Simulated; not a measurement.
# Appearance energy of a fragment ion: C5H14Si → [C4H9]+ + SiH3(CH2) + e⁻

Species: C5H14Si `CC(C)(C)C[SiH3]`, singlet; [C4H9]+ `C[C+](C)C`, singlet; SiH3(CH2), doublet. 

Shapes, held fixed at every level: PBE0-D4/def2-TZVP. Flexible molecules stand in one conformer, not always the lowest. Programs: an electronic-structure code. Electronic energies: no zero-point or thermal term.

| level | kind | ΔE (eV) | less CCSD(T)/CBS estimate |
| --- | --- | --- | --- |
| HF/def2-TZVPP | Hartree–Fock | +8.49 | -2.21 |
| PBE0-D4/def2-TZVPP | global hybrid | +10.37 | -0.33 |
| MP2/def2-TZVPP | perturbation theory | +10.83 | +0.13 |
| CCSD(T)/def2-SVP | coupled cluster or CI | +10.53 | -0.17 |
| CCSD/def2-SVP | coupled cluster or CI | +10.42 | -0.28 |
| CCSD(T)/def2-TZVPP | coupled cluster or CI | +10.59 | -0.11 |
| CCSD(T)/CBS estimate | coupled cluster or CI | +10.70 | 0.00 |

The highest level, CCSD(T)/CBS estimate, gives ΔE = +10.70 eV; the levels span +8.49 to +10.83. The column of differences is taken from that level and isn't an error. No measured value is set beside it here. Open shells run unrestricted unless RO is named. The CBS estimate extrapolates MP2 from def2-TZVPP and def2-QZVPP and adds CCSD(T) − MP2 in the triple-zeta set, cores frozen. The onset seen in experiment also holds zero-point changes and kinetic shifts.

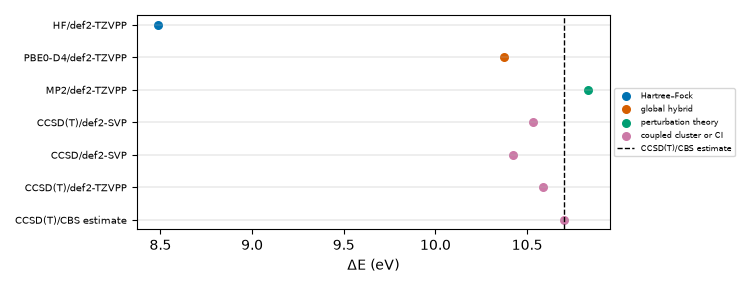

The values of the table, level by level.

Run times: 11 of the runs behind this (inputs of 7 to 20 atoms) needed 1.2 s to 11 min of wall time each (median 7 s), on 2 threads of AMD EPYC 7R13 (where recorded), plus one NVIDIA H100 GPU for 3 of the runs. Some hosts and some GPUs were shared, so the times are rough. The program was a development build.
